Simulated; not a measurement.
# WSi₂N₄ monolayer: electron bands in an electric field

WSi₂N₄ monolayer, a = 2.890 Å in the plane. A PBE calculation by the program (a plane-wave cutoff of 420 eV and 18 × 18 × 1 k-points). The field stands at right angles to the layer. Each panel has its zero at its own valence-band top.

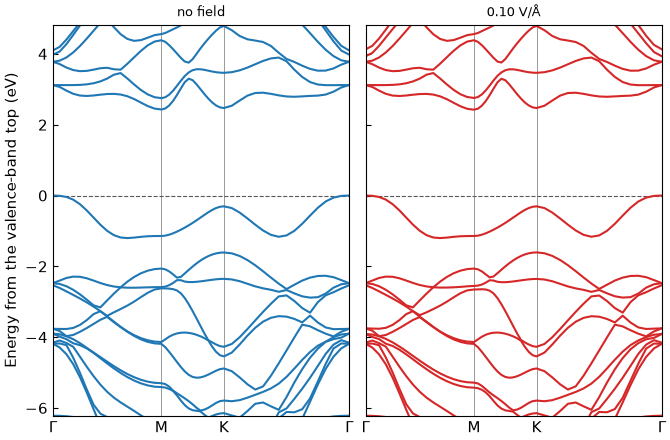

| field | gap on the path (eV) | smallest vertical gap (eV) | valence top | conduction bottom |
| --- | --- | --- | --- | --- |
| no field | 2.43 | 2.78 | Γ | M |
| 0.10 V/Å | 2.42 | 2.78 | Γ | M |

The gap on this path changes by less than 0.01 eV. PBE as a rule gives too small a gap, so the measured one is probably larger. Spin–orbit coupling is left out.

Measured cost of the runs behind these results (PBE-D3(BJ), Si2WN4, 7 atoms, k-mesh 18×18×1, cutoff 420 eV), all on 2 threads of Arm Neoverse V2, shared host:

| run | wall time |
| --- | --- |
| SCF, bands and DOS | 21 s |
| SCF and bands | 21 s |
